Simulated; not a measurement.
SiH₂S₂F₂: several calculations on one system

Part 1: Relaxation

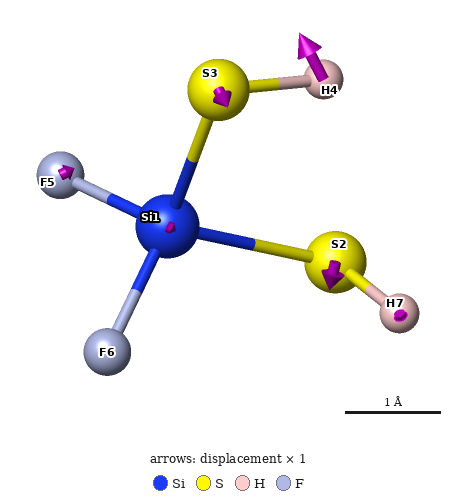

This is a relaxation of SiH₂S₂F₂. The starting structure is drawn; purple arrows show the displacements, at their true length. The two geometries are superimposed by the best rigid fit.

A ball-and-stick model, seen at a tilt.

The run was meant to prepare an end point of a later path (reaction) calculation, from a guessed geometry; whether the relaxed structure still is that end point isn't judged here.

Theory: UKS PBE/def2-SVP. Settings: collinear spin; force threshold 0.03 eV/Å; at most 50 steps.

**Describe the change and its energy.**

Over 6 geometry steps the energy falls by 2.72 kcal/mol. Largest force component: 0.24 eV/Å at the start, 0.007 eV/Å at the end. The atom that moves furthest after the best rigid fit is H4 (0.56 Å). By element the largest moves are H 0.56 Å, S 0.32 Å, F 0.17 Å, Si 0.10 Å. Near-neighbour distances that change, for instance: Si1–S2 2.152 → 2.131 Å, Si1–S3 2.124 → 2.131 Å. Bond angles that change, for instance: Si1–S3–H4 81.9° → 92.4°, S2–Si1–S3 106.7° → 115.0°, S3–Si1–F6 110.4° → 104.3°. Among other motions, groups turn about Si1–S3 by about 35°.

Part 2: Relaxation

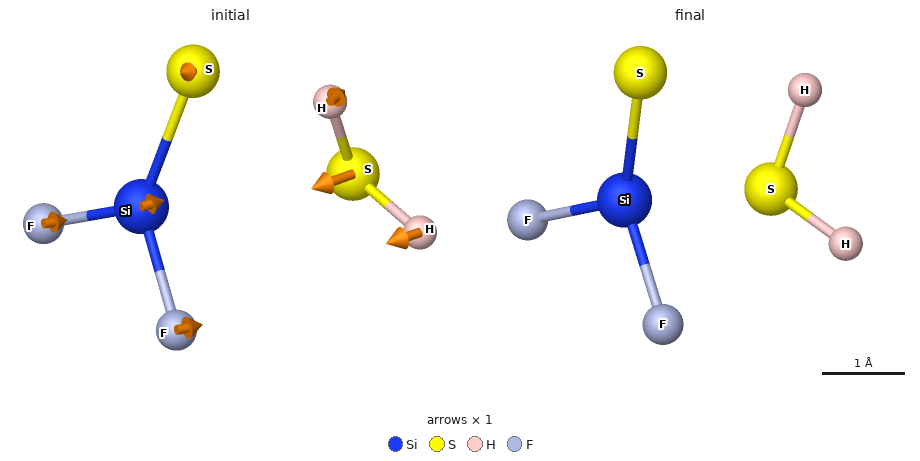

The structure of SiH$_{2}$S$_{2}$F$_{2}$ before (left) and after (right) a relaxation, at one scale. The orange arrows give the displacements, at their true length.

A ball-and-stick model, seen at a tilt.

The run was meant to prepare an end point of a later path (reaction) calculation, from a guessed geometry; whether the relaxed structure still is that end point isn't judged here.

All numbers below come from UKS PBE/def2-SVP. (collinear spin; force threshold 0.03 eV/Å; at most 50 steps)

Q: Describe what moved and what it gained.

A: The atom that moves furthest after the best rigid fit is an S atom (0.62 Å). By element the largest moves are S 0.62 Å, H 0.50 Å, F 0.38 Å, Si 0.33 Å. Near-neighbour distances that change, for instance: S–Si 3.447 → 2.551 Å, F–Si 1.617 → 1.629 Å, S–Si 1.948 → 1.958 Å. Bond angles that change, for instance: S–Si–F 128.4° → 126.1°. The energy falls by 0.392 eV in 10 geometry steps. Largest force component: 0.33 eV/Å at the start, 0.012 eV/Å at the end.

Limits of the set-up: the start holds two separate molecules, 2.7 Å apart at their closest, whose relative position is a soft coordinate and is computed without a dispersion correction.

Part 3: Path

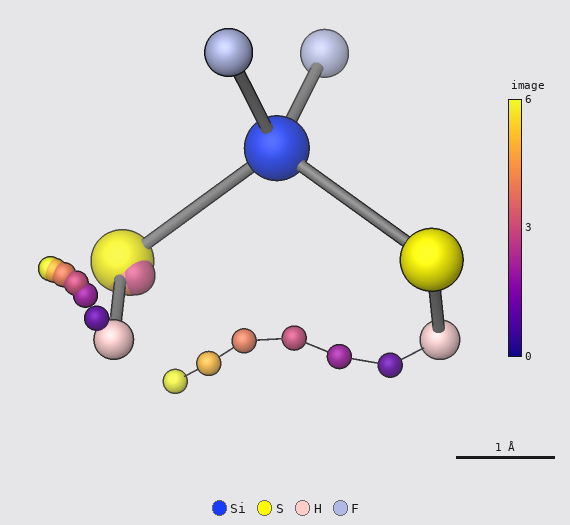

NEB run on SiH₂S₂F₂. Images are numbered from 0 (start) to 6 (end). The start is drawn whole; smaller spheres mark the moving atoms (S, H) in the later images, joined by lines and coloured by the number of the image. Style: ball-and-stick. Shown at a tilt.

All numbers below come from UKS PBE/def2-SVP. Settings: 5 movable images; climbing image; force threshold 0.03 eV/Å; iteration limit 60; starting path through a guess of the saddle point.

> What moves, how far, and at what cost in energy?

A hydrogen atom shifts from one atom to another. Breaking: H–S (1.36 → 3.23 Å). Forming: H–S (3.40 → 1.36 Å). Forward barrier 1.30 eV, backward barrier 0.10 eV, with image 4 at the top; the reaction energy is +1.20 eV. The band converged in 10 iterations, with a climbing image at the top. At the top, the vibrational analysis gives one imaginary mode (363i cm⁻¹), as a transition state must have.

The run took 2.2 min on 2 threads of AMD EPYC 7R43 64-Core Processor (Zen 3), on a shared host, peak memory 0.19 GiB.
